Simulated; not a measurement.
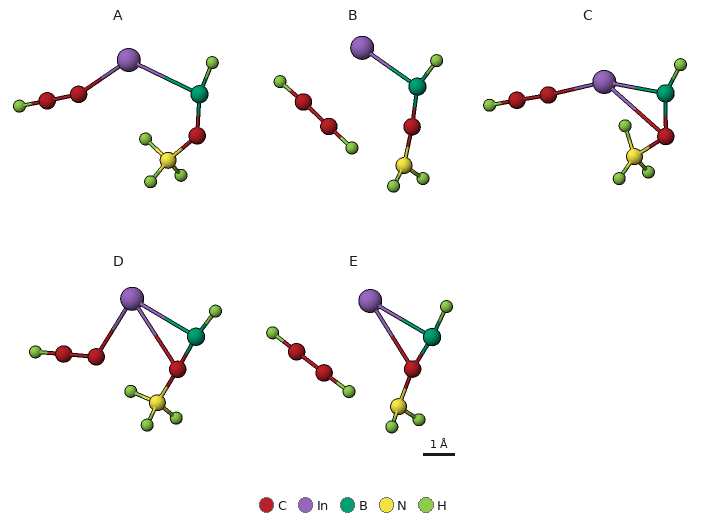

5 geometries from one relaxation of C3H5BInN, in shuffled order. The picture is a ball-and-stick view, seen from a free direction.

The run was meant to prepare an end point of a later path (hydrogen shift) calculation, from a guessed geometry; whether the relaxed structure still is that end point isn't judged here.

All numbers below come from RKS PBE0-D4/def2-SVP. Settings: no spin polarisation; force threshold 0.02 eV/Å; at most 50 steps.

Put them in the order of the run, from the start to the converged end.

Answer. C, A, D, E, B. They are steps 0, 4, 9, 15, 28, at +500.6 kJ/mol, +235.5 kJ/mol, +81.5 kJ/mol, +13.1 kJ/mol relative to the last. Over 27 accepted moves (28 points after the start) the energy falls by 500.6 kJ/mol. Largest force component: 3.8 eV/Å at the start, 0.018 eV/Å at the end. The line search rejected the trial step at point 17 of the run, counted from 0. An H atom moves most after the best rigid fit: 1.69 Å. Largest moves by element: H 1.69 Å, C 1.16 Å, In 1.13 Å, B 0.54 Å, N 0.33 Å. Near-neighbour distances that change, for instance: C–H 3.081 → 1.088 Å, H–In 1.588 → 3.332 Å, In–N 2.618 → 4.044 Å, H–N 1.040 → 2.049 Å. New bonds form, among them: C–H (3.08 → 1.09 Å). Bonds break, among them: C–In (2.26 → 2.97 Å), H–N (1.04 → 2.05 Å). Bond angles that change, for instance: B–C–N 121.6° → 175.4°, In–B–H 117.3° → 103.3°, In–B–C 93.7° → 106.8°.

Run time: the PBE0-D4/def2-SVP relaxation behind this (11 atoms in its input) took 1.9 min of wall time on 2 threads of AMD EPYC 7B13 (Zen 3), with a peak memory of 0.34 GiB. The command was `dft run input.yaml --threads 2 --pin off --max-ram 3072MiB --backend cpu --events-out ev --progress --plain --runs-dir out`. The host was shared, so the time is rough. The program was a development build.
